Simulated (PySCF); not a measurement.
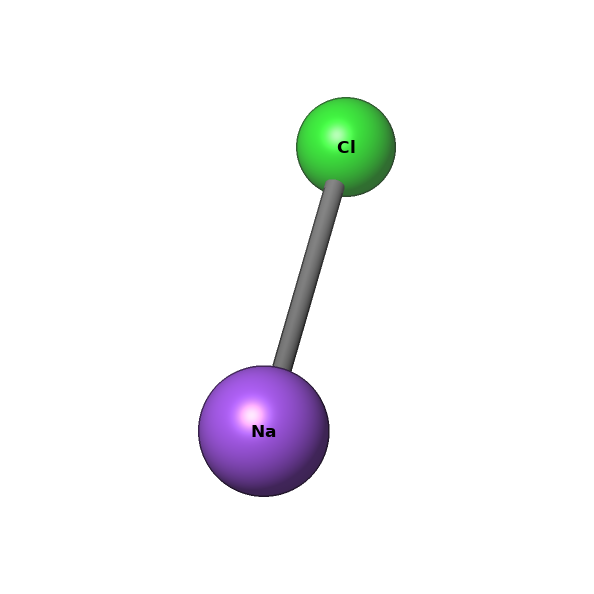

The picture shows a molecular structure as a ball-and-stick model.

The computed structure is the end point of a PBE0-D3(BJ)/def2-SVP optimisation. No frequency run is at hand to confirm it as a minimum.

What does the picture show?

It has 2 atoms: 1 sodium and 1 chlorine (NaCl). Its SMILES string is `[Na][Cl]`. This geometry has C∞v symmetry.

Timing: the PBE0-D3(BJ)/def2-SVP geometry optimisation behind this (2 atoms in its input) needed 1.7 s of wall time on one thread (processor not recorded).
